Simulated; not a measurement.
# BiH3 (model cell, started as ReO3 type): following an unstable mode, part 2 of 3

Aim: this structure of BiH3 (model cell, started as ReO3 type) is to be tested for unstable modes, and one is followed downhill.

DFT PBEsol, scalar-relativistic, plane waves, PAW.

So far, highest frequency on the path or at a solved wavevector (cm⁻¹): step 2 (response at finite wavevector) 1522. Also lowest frequency on the path (cm⁻¹): step 2 -1377.

The structure was built from a prototype and need not be the compound's stable phase.

## (4) The mode frozen in, largest atomic shift 0.22 Å

The atoms are moved along the unstable eigenvector, the largest shift by 0.22 Å, with the cell fixed.

Contents of input.yaml:

```yaml
crystal:
  lattice:
    - [4.1628261251, 0.0, 0.0]
    - [0.0, 4.1628261251, 0.0]
    - [0.0, 0.0, 8.3256522502]
  atoms:
    - { symbol: Bi, position: [-9.03639e-05, 0.0002304097, 0.0] }
    - { symbol: Bi, position: [9.03639e-05, -0.0002304097, 0.5] }
    - { symbol: H, position: [0.5207261244, 0.0009277192, 0.0] }
    - { symbol: H, position: [0.4792738756, -0.0009277192, 0.5] }
    - { symbol: H, position: [0.0003638401, 0.5528474598, 0.5] }
    - { symbol: H, position: [-0.0003638401, 0.4471525402, 0.0] }
    - { symbol: H, position: [0.0, 0.0, 0.25] }
    - { symbol: H, position: [0.0, 0.0, 0.75] }
kpoints:
  mp_grid: { grid: [8, 8, 4] }
hamiltonian:
  xc: pbesol
scf:
  occupations: { method: methfessel_paxton, width: 0.2 }
output:
  forces: true
  stress: true
  eigenvalues: true
```

The run is started by

```console
dft run input.yaml --threads 4 --pin off --max-ram 7168MiB --backend cpu --events-out ev --progress --plain --runs-dir out
```

Numbers of over 12 decimals in the logs are rounded to 6 here.

What it wrote:

```text
[...]
Crystal: 8 atoms, lattice volume = 144.276 Å³
Basis set: ecut = 420 eV, 2787 PW (Γ), exchange–correlation on 60×60×120 points (8 copies of the dense FFT grid, shifted against one another)
Bands: 26, of which v1, the nominal top of the filled ones, is band 18 counted from 1 (17 counted from 0)
Symmetry: 4 space group operations
[...]
k-points: 102 of 256
[...]
k-point 0: bands = [... 14 lower, 1.5170, 1.7267, 3.1972, 3.5178, 3.7275, 3.9355, 4.2043, 4.8779, ... 4 higher]
  k-point 1: bands = [... 14 lower, 1.4712, 1.5088, 3.2282, 3.3447, 3.7733, 4.0397, 4.4868, 4.7782, ... 4 higher]
  k-point 2: bands = [... 14 lower, 1.4877, 1.4877, 3.2887, 3.2887, 3.8981, 3.8981, 4.6161, 4.6161, ... 4 higher]
  k-point 101: bands = [... 14 lower, -1.9856, -1.9856, -0.0834, -0.0834, 6.7499, 6.7499, 8.3237, 8.3237, ... 4 higher]
[key lines of the parts left out:]
SCF converged after 6 iterations
Free energy (F): -24574.142754 eV
Fermi energy:    3.705397 eV
P = ⅓ Tr σ = 1.3073 GPa (13.073 kbar)
```

Run time: 5.4 s. Hardware: 4 threads of Arm Neoverse V2, shared host; peak memory 0.6 GiB; 21 s of CPU time.

Numbers from this step:

| Item | Value |
| --- | --- |
| pressure | 1.307 GPa |
| energy from the undistorted cell | -23.38 meV/atom |

The energy, extrapolated to zero smearing, is -23.38 meV/atom against the undistorted cell.

The run ends at a pressure of 1.31 GPa, with forces up to 0.46 eV/Å.

## (5) Energy along the mode, all amplitudes (two of the runs are shown above)

An imaginary frequency means negative curvature, so the energy should fall and then rise again as anharmonic terms take over.

This step gave:

| Item | Value |
| --- | --- |
| depth at the lowest point sampled | 23.38 meV/atom |
| largest atomic shift at that point | 0.22 Å |

Energy from the parent against largest atomic shift:

| largest atomic shift (Å) | energy from the parent (meV/atom) |
| --- | --- |
| 0.000 | 0 |
| 0.040 | -1.73 |
| 0.080 | -6.30 |
| 0.140 | -14.9 |
| 0.220 | -23.4 |
| 0.320 | -19.4 |
| 0.450 | 33.9 |

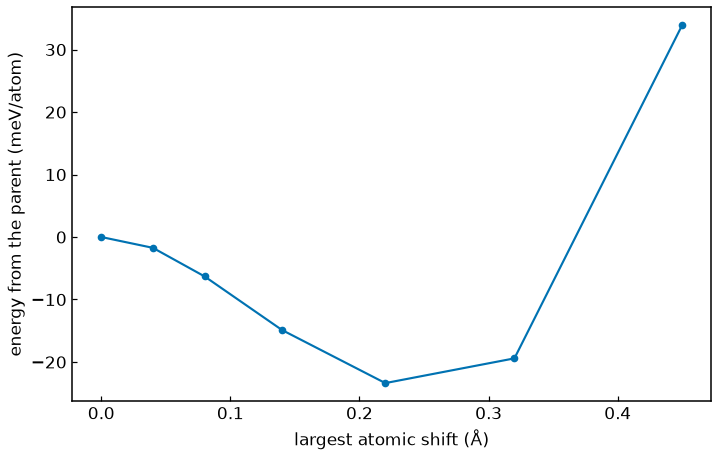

Energy from the parent, plotted against largest atomic shift.

Displacement at unit largest shift by atom:

| atom | x (Å) | y (Å) | z (Å) | size |
| --- | --- | --- | --- | --- |
| Bi1 | 0.00 | 0.00 | 0.00 | 0.00 |
| Bi2 | 0.00 | 0.00 | 0.00 | 0.00 |
| H3 | 0.39 | 0.02 | 0.00 | 0.39 |
| H4 | -0.39 | -0.02 | 0.00 | 0.39 |
| H5 | 0.01 | 1.00 | 0.00 | 1.00 |
| H6 | -0.01 | -1.00 | 0.00 | 1.00 |
| H7 | 0.00 | 0.00 | 0.00 | 0.00 |
| H8 | 0.00 | 0.00 | 0.00 | 0.00 |

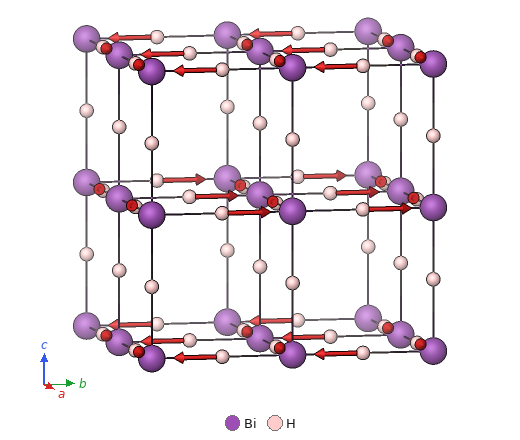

Displacement at unit largest shift as arrows, the longest 1.00 Å. 2×2×1 cells are drawn. Some periodic images of atoms are drawn too.

The lowest of the steps tried is at 0.22 Å, 23.4 meV/atom below the parent; the bottom of the well need not coincide with a step.

## (6) Relaxation from the frozen mode

Starting from the lowest point found, all atoms and the cell are let go, so that strain and other modes of the same symmetry can join in.

Edit input.yaml of step 4 so:

```diff
@@ -24 +24,6 @@
   eigenvalues: true
+relax:
+  adjacent_minimum: "off"
+  f_tol: 0.002
+  max_steps: 120
+  cell: { stress_tol: 0.03 }
```

What it wrote:

```text
[...]
Crystal: 8 atoms, lattice volume = 144.276 Å³
Basis set: ecut = 420 eV, 2787 PW (Γ), exchange–correlation on 60×60×120 points (8 copies of the dense FFT grid, shifted against one another)
Bands: 26, of which v1, the nominal top of the filled ones, is band 18 counted from 1 (17 counted from 0)
Symmetry: 4 space group operations
[...]
k-points: 102 of 256
[...]
SCF iter   1: F=—  HF=-24574.144445 eV  |F-HF|=—  |Δ(HF+E_count)|=         —  Δρ=6.20e-3  dr2=5.32e-2  ethr=1.77e-3  ⟨swp⟩=6.0  Hψ=12960  notcnv=0
[...]
SCF iter   6: F=-24574.142754 eV  HF=-24574.142754 eV  |F-HF|=4.61e-8  |Δ(HF+E_count)|=   1.62e-6  S|Δr|=    0.00e0  Δρ=4.84e-6  dr2=4.47e-8  ethr=2.78e-10  ⟨swp⟩=11.2  Hψ=14973  notcnv=0
SCF 1 converged in 6 iterations: F = -24574.142754 eV  dr2 = 4.47e-8
[...]
relax step   1: F+E_penalty+E_count = -24574.14275442 eV  Δ(F+E_penalty+E_count) = +0.000e0 eV  max|allowed force component| = 4.558e-1 eV/Å  Δτ_max = 0.0000 Å  P = +1.307 GPa  Ω = 144.276 Å³  (6 SCF iters, dr2 threshold 1.00e-7 eV, accepted)
Crystal: 8 atoms, lattice volume = 154.867 Å³
Basis set: ecut = 420 eV, 3027 PW (Γ), exchange–correlation on 60×60×120 points (8 copies of the dense FFT grid, shifted against one another)
[...]
SCF iter   6: F=-24574.349506 eV  HF=-24574.349506 eV  |F-HF|=3.68e-8  |Δ(HF+E_count)|=   3.31e-7  S|Δr|=    0.00e0  Δρ=6.60e-6  dr2=6.21e-8  ethr=2.22e-9  ⟨swp⟩=7.7  Hψ=13439  notcnv=0
SCF 2 converged in 6 iterations: F = -24574.349506 eV  dr2 = 6.21e-8
relax step   2: F+E_penalty+E_count = -24574.34950591 eV  Δ(F+E_penalty+E_count) = -2.068e-1 eV  max|allowed force component| = 2.482e-1 eV/Å  Δτ_max = 0.1173 Å  P = +0.434 GPa  Ω = 154.867 Å³  energy of the carried Pulay correction = -5.543e-3 eV  (6 SCF iters, dr2 threshold 8.00e-7 eV, accepted)
Crystal: 8 atoms, lattice volume = 163.969 Å³
Basis set: ecut = 420 eV, 3239 PW (Γ), exchange–correlation on 60×60×120 points (8 copies of the dense FFT grid, shifted against one another)
[...]
SCF iter   6: F=-24574.453327 eV  HF=-24574.453326 eV  |F-HF|=1.11e-6  |Δ(HF+E_count)|=   5.21e-6  S|Δr|=    0.00e0  Δρ=1.11e-5  dr2=2.93e-7  ethr=2.22e-9  ⟨swp⟩=8.2  Hψ=14035  notcnv=0
SCF 3 converged in 6 iterations: F = -24574.453327 eV  dr2 = 2.93e-7
[...]
relax step   3: F+E_penalty+E_count = -24574.45332734 eV  Δ(F+E_penalty+E_count) = -1.038e-1 eV  max|allowed force component| = 4.290e-1 eV/Å  Δτ_max = 0.1945 Å  P = +0.926 GPa  Ω = 163.969 Å³  energy of the carried Pulay correction = -1.000e-2 eV  (6 SCF iters, dr2 threshold 8.00e-7 eV, accepted)
[... from here on, the SCF cycles and remarks between the steps are left out ...]
relax step   4: F+E_penalty+E_count = -24574.51685984 eV  Δ(F+E_penalty+E_count) = -6.353e-2 eV  max|allowed force component| = 2.963e-1 eV/Å  Δτ_max = 0.1908 Å  P = -0.429 GPa  Ω = 171.105 Å³  energy of the carried Pulay correction = -1.332e-2 eV  (6 SCF iters, dr2 threshold 8.00e-7 eV, accepted)
relax step   5: F+E_penalty+E_count = -24574.53183704 eV  Δ(F+E_penalty+E_count) = -1.498e-2 eV  max|allowed force component| = 3.963e-2 eV/Å  Δτ_max = 0.0587 Å  P = +0.086 GPa  Ω = 171.360 Å³  energy of the carried Pulay correction = -1.344e-2 eV  (5 SCF iters, dr2 threshold 8.00e-7 eV, accepted)
relax step   6: F+E_penalty+E_count = -24574.53268736 eV  Δ(F+E_penalty+E_count) = -8.503e-4 eV  max|allowed force component| = 2.401e-2 eV/Å  Δτ_max = 0.0220 Å  P = +0.061 GPa  Ω = 172.069 Å³  energy of the carried Pulay correction = -1.376e-2 eV  (5 SCF iters, dr2 threshold 1.34e-7 eV, accepted)
relax step   7: F+E_penalty+E_count = -24574.53300318 eV  Δ(F+E_penalty+E_count) = -3.158e-4 eV  max|allowed force component| = 6.873e-3 eV/Å  Δτ_max = 0.0229 Å  P = +0.002 GPa  Ω = 172.905 Å³  energy of the carried Pulay correction = -1.414e-2 eV  (6 SCF iters, dr2 threshold 3.60e-8 eV, accepted)
relax step   8: F+E_penalty+E_count = -24574.53370144 eV  Δ(F+E_penalty+E_count) = -6.983e-4 eV  max|allowed force component| = 1.273e-3 eV/Å  Δτ_max = 0.0152 Å  P = -0.008 GPa  Ω = 172.436 Å³  energy of the carried Pulay correction = -1.393e-2 eV  (5 SCF iters, dr2 threshold 9.15e-9 eV, accepted)
relax step   9: F+E_penalty+E_count = -24574.53420791 eV  Δ(F+E_penalty+E_count) = -5.065e-4 eV  max|allowed force component| = 2.226e-3 eV/Å  Δτ_max = 0.0237 Å  P = +0.000 GPa  Ω = 171.836 Å³  energy of the carried Pulay correction = -1.365e-2 eV  (6 SCF iters, dr2 threshold 2.66e-9 eV, accepted)
relax step  10: F+E_penalty+E_count = -24574.53429418 eV  Δ(F+E_penalty+E_count) = -8.628e-5 eV  max|allowed force component| = 3.146e-3 eV/Å  Δτ_max = 0.0031 Å  P = +0.001 GPa  Ω = 171.710 Å³  energy of the carried Pulay correction = -1.360e-2 eV  (6 SCF iters, dr2 threshold 3.10e-10 eV, accepted)
relax step  11: F+E_penalty+E_count = -24574.53443885 eV  Δ(F+E_penalty+E_count) = -1.447e-4 eV  max|allowed force component| = 8.569e-4 eV/Å  Δτ_max = 0.0075 Å  P = +0.005 GPa  Ω = 171.464 Å³  energy of the carried Pulay correction = -1.349e-2 eV  (6 SCF iters, dr2 threshold 6.19e-10 eV, accepted)
relax step  12: F+E_penalty+E_count = -24574.53438114 eV  Δ(F+E_penalty+E_count) = +5.771e-5 eV  max|allowed force component| = 5.415e-3 eV/Å  Δτ_max = 0.0042 Å  P = +0.003 GPa  Ω = 171.553 Å³  energy of the carried Pulay correction = -1.353e-2 eV  (7 SCF iters, rejected (line search))
relax step  13: F+E_penalty+E_count = -24574.53440241 eV  Δ(F+E_penalty+E_count) = +3.643e-5 eV  max|allowed force component| = 9.234e-4 eV/Å  Δτ_max = 0.0021 Å  P = -0.001 GPa  Ω = 171.553 Å³  energy of the carried Pulay correction = -1.353e-2 eV  (6 SCF iters, accepted)
relax step  14: F+E_penalty+E_count = -24574.56026619 eV  Δ(F+E_penalty+E_count) = -2.586e-2 eV  max|allowed force component| = 2.658e-3 eV/Å  Δτ_max = 0.0000 Å  P = +0.141 GPa  Ω = 171.553 Å³  stress off target by 2.81e-1 GPa  SCF on the basis re-selected at this cell (its energy is not comparable with the rows above)  (8 SCF iters)
relax step  15: F+E_penalty+E_count = -24574.56285618 eV  Δ(F+E_penalty+E_count) = -2.590e-3 eV  max|allowed force component| = 9.013e-3 eV/Å  Δτ_max = 0.0195 Å  P = +0.073 GPa  Ω = 174.139 Å³  energy of the carried Pulay correction = -1.089e-3 eV  (6 SCF iters, dr2 threshold 1.97e-7 eV, accepted)
[...]
relax step  22: F+E_penalty+E_count = -24574.57266444 eV  Δ(F+E_penalty+E_count) = -1.384e-3 eV  max|allowed force component| = 3.095e-2 eV/Å  Δτ_max = 0.0200 Å  P = +0.049 GPa  Ω = 164.000 Å³  energy of the carried Pulay correction = +3.015e-3 eV  (5 SCF iters, dr2 threshold 1.42e-7 eV, accepted)
relax step  23: F+E_penalty+E_count = -24574.57223818 eV  Δ(F+E_penalty+E_count) = +4.263e-4 eV  max|allowed force component| = 8.694e-3 eV/Å  Δτ_max = 0.0167 Å  P = +0.002 GPa  Ω = 165.498 Å³  energy of the carried Pulay correction = +2.472e-3 eV  (5 SCF iters, dr2 threshold 5.99e-8 eV, accepted)
relax step  24: F+E_penalty+E_count = -24574.57261021 eV  Δ(F+E_penalty+E_count) = -3.720e-4 eV  max|allowed force component| = 2.937e-3 eV/Å  Δτ_max = 0.0083 Å  P = +0.004 GPa  Ω = 164.639 Å³  energy of the carried Pulay correction = +2.785e-3 eV  (6 SCF iters, dr2 threshold 4.72e-9 eV, accepted)
relax step  25: F+E_penalty+E_count = -24574.57304689 eV  Δ(F+E_penalty+E_count) = -4.367e-4 eV  max|allowed force component| = 1.232e-2 eV/Å  Δτ_max = 0.0124 Å  P = +0.019 GPa  Ω = 163.488 Å³  energy of the carried Pulay correction = +3.196e-3 eV  (7 SCF iters, dr2 threshold 5.39e-10 eV, accepted)
relax step  26: F+E_penalty+E_count = -24574.57315169 eV  Δ(F+E_penalty+E_count) = -1.048e-4 eV  max|allowed force component| = 3.221e-3 eV/Å  Δτ_max = 0.0053 Å  P = +0.006 GPa  Ω = 163.248 Å³  energy of the carried Pulay correction = +3.281e-3 eV  (5 SCF iters, dr2 threshold 9.49e-9 eV, accepted)
relax step  27: F+E_penalty+E_count = -24574.57314434 eV  Δ(F+E_penalty+E_count) = +7.351e-6 eV  max|allowed force component| = 1.905e-3 eV/Å  Δτ_max = 0.0025 Å  P = -0.003 GPa  Ω = 163.282 Å³  energy of the carried Pulay correction = +3.270e-3 eV  (5 SCF iters, dr2 threshold 6.48e-10 eV, accepted)
relax step  28: F+E_penalty+E_count = -24574.57321334 eV  Δ(F+E_penalty+E_count) = -6.900e-5 eV  max|allowed force component| = 1.001e-3 eV/Å  Δτ_max = 0.0024 Å  P = +0.001 GPa  Ω = 163.088 Å³  energy of the carried Pulay correction = +3.338e-3 eV  (7 SCF iters, accepted)
relax step  29: F+E_penalty+E_count = -24574.57727292 eV  Δ(F+E_penalty+E_count) = -4.060e-3 eV  max|allowed force component| = 1.594e-3 eV/Å  Δτ_max = 0.0000 Å  P = +0.038 GPa  Ω = 163.088 Å³  stress off target by 1.24e-1 GPa  SCF on the basis re-selected at this cell (its energy is not comparable with the rows above)  (7 SCF iters)
relax step  30: F+E_penalty+E_count = -24574.58127495 eV  Δ(F+E_penalty+E_count) = -4.002e-3 eV  max|allowed force component| = 9.289e-2 eV/Å  Δτ_max = 0.0625 Å  P = +0.164 GPa  Ω = 157.794 Å³  energy of the carried Pulay correction = +2.359e-3 eV  (6 SCF iters, dr2 threshold 3.86e-8 eV, accepted)
relax step  31: F+E_penalty+E_count = -24574.58311214 eV  Δ(F+E_penalty+E_count) = -1.837e-3 eV  max|allowed force component| = 2.714e-2 eV/Å  Δτ_max = 0.0253 Å  P = +0.127 GPa  Ω = 156.961 Å³  energy of the carried Pulay correction = +2.745e-3 eV  (4 SCF iters, dr2 threshold 5.39e-7 eV, accepted)
relax step  32: F+E_penalty+E_count = -24574.58312750 eV  Δ(F+E_penalty+E_count) = -1.536e-5 eV  max|allowed force component| = 6.774e-3 eV/Å  Δτ_max = 0.0041 Å  P = +0.013 GPa  Ω = 157.924 Å³  energy of the carried Pulay correction = +2.308e-3 eV  (5 SCF iters, dr2 threshold 1.40e-7 eV, accepted)
relax step  33: F+E_penalty+E_count = -24574.58326045 eV  Δ(F+E_penalty+E_count) = -1.329e-4 eV  max|allowed force component| = 2.801e-3 eV/Å  Δτ_max = 0.0119 Å  P = +0.010 GPa  Ω = 158.252 Å³  energy of the carried Pulay correction = +2.167e-3 eV  (5 SCF iters, dr2 threshold 8.64e-9 eV, accepted)
relax step  34: F+E_penalty+E_count = -24574.58358989 eV  Δ(F+E_penalty+E_count) = -3.294e-4 eV  max|allowed force component| = 3.144e-3 eV/Å  Δτ_max = 0.0104 Å  P = +0.001 GPa  Ω = 157.633 Å³  energy of the carried Pulay correction = +2.450e-3 eV  (7 SCF iters, dr2 threshold 4.90e-10 eV, accepted)
relax step  35: F+E_penalty+E_count = -24574.58353253 eV  Δ(F+E_penalty+E_count) = +5.735e-5 eV  max|allowed force component| = 1.041e-3 eV/Å  Δτ_max = 0.0017 Å  P = +0.002 GPa  Ω = 157.777 Å³  energy of the carried Pulay correction = +2.386e-3 eV  (5 SCF iters, dr2 threshold 6.18e-10 eV, accepted)
[...]
SCF iter   7: F=-24574.582527 eV  HF=-24574.582527 eV  |F-HF|=1.09e-11  |Δ(HF+E_count)|=  2.44e-10  S|Δr|=    0.00e0  Δρ=2.00e-8  dr2=7.74e-13  ethr=1.00e-12  ⟨swp⟩=7.1  Hψ=11814  notcnv=0
[...]
SCF 36 converged in 7 iterations: F = -24574.582527 eV  dr2 = 7.74e-13
relax step  36: F+E_penalty+E_count = -24574.58252681 eV  Δ(F+E_penalty+E_count) = +1.006e-3 eV  max|allowed force component| = 1.014e-3 eV/Å  Δτ_max = 0.0000 Å  P = -0.004 GPa  Ω = 157.777 Å³  stress off target by 2.88e-2 GPa  SCF on the basis re-selected at this cell (its energy is not comparable with the rows above)  (7 SCF iters)
basis re-selected at this cell: Δ(F+E_penalty+E_count) = +1.006e-3 eV, ΔP = -0.006 GPa vs the last step (what re-selecting the basis moved, of the pressure what is left beyond the Pulay correction that the steps carried, after the strain that the cell walked since its last selection, with what the two solves' SCF thresholds leave and, on support functions, any second-order correction that the steps lacked; it is no m [...]
SCF converged after 7 iterations
[...]
Free energy (F): -24574.582527 eV
[...]
Internal energy: -24574.583350 eV  (E = F + TS)
E sigma→0 (E₀):  -24574.582733 eV
Entropy (-TS):   0.000824 eV (0.103 meV/atom)
Fermi energy:    2.805162 eV
[...]
--- Forces (eV/Å), atoms counted from 1 ---
  atom   1  Bi     0.00101427    -0.00072581     0.00000000
  atom   2  Bi    -0.00101427     0.00072581     0.00000000
  atom   3  H     -0.00057350    -0.00039611     0.00000000
  atom   4  H      0.00057350     0.00039611     0.00000000
  atom   5  H      0.00038581    -0.00054652     0.00000000
  atom   6  H     -0.00038581     0.00054652     0.00000000
  atom   7  H      0.00000000    -0.00000000     0.00000000
  atom   8  H      0.00000000     0.00000000     0.00000000
  max |Σ_I F_I| component: 1.08e-19 eV/Å
--- Stress (GPa, compression-positive) ---
       -0.007784       0.021559      -0.000000
        0.021559      -0.006759      -0.000000
       -0.000000      -0.000000       0.002535
  P = ⅓ Tr σ = -0.0040 GPa (-0.040 kbar)
--- Band table (eV; the first three rows and the last of 102) ---
  k-point 0: bands = [... 14 lower, 0.4128, 0.6546, 0.7160, 2.1759, 3.1436, 4.5399, 4.6425, 4.6544, ... 4 higher]
  k-point 1: bands = [... 14 lower, 0.2783, 0.3900, 0.7548, 1.1487, 3.9174, 4.6346, 4.6432, 4.6479, ... 4 higher]
  k-point 2: bands = [... 14 lower, 0.3344, 0.3344, 0.8638, 0.8638, 4.2733, 4.2733, 4.6299, 4.6299, ... 4 higher]
  k-point 101: bands = [... 14 lower, -0.9882, -0.9882, -0.5906, -0.5906, 6.0792, 6.0792, 6.9995, 6.9995, ... 4 higher]
--- Relaxed structure (33 steps of the walk, 31 accepted, 3 SCFs on fresh bases) ---
  F+E_penalty+E_count = -24574.58252681 eV   max|allowed force component| = 1.014e-3 eV/Å   (the final SCF, on the basis selected at the relaxed cell)
  cell:  # Å, volume = 157.7768 Å³
    - [4.476877, 0.936032, 0.0]
    - [0.936032, 4.475203, 0.0]
    - [0.0, 0.0, 8.235221]
  atoms:
    - { symbol: Bi, position: [0.058641, -0.058667, 0] }
    - { symbol: Bi, position: [-0.058641, 0.058667, 0.5] }
    - { symbol: H, position: [0.632230, 0.032194, 0] }
    - { symbol: H, position: [0.367770, -0.032194, 0.5] }
    - { symbol: H, position: [0.031071, 0.632292, 0.5] }
    - { symbol: H, position: [-0.031071, 0.367708, 0] }
    - { symbol: H, position: [1.0076104619196736e-18, 4.736908633580374e-19, 0.25] }
    - { symbol: H, position: [1.0076104619196734e-18, 4.736908633580372e-19, 0.75] }
```

It took 3.9 min on 4 threads; peak memory 0.71 GiB; 15 min of CPU time.

(Part 2 of 3 ends here.)

[Logs are printed without paths, hosts, clocks, repeated set-up lines and the standing remarks that a program may print on its own settings, such as how far it seeks lower states.]

[Hosts, paths, dates, database ids (printed as entryN), source tags and the programs' standing remarks are cut or masked in the printed files.]
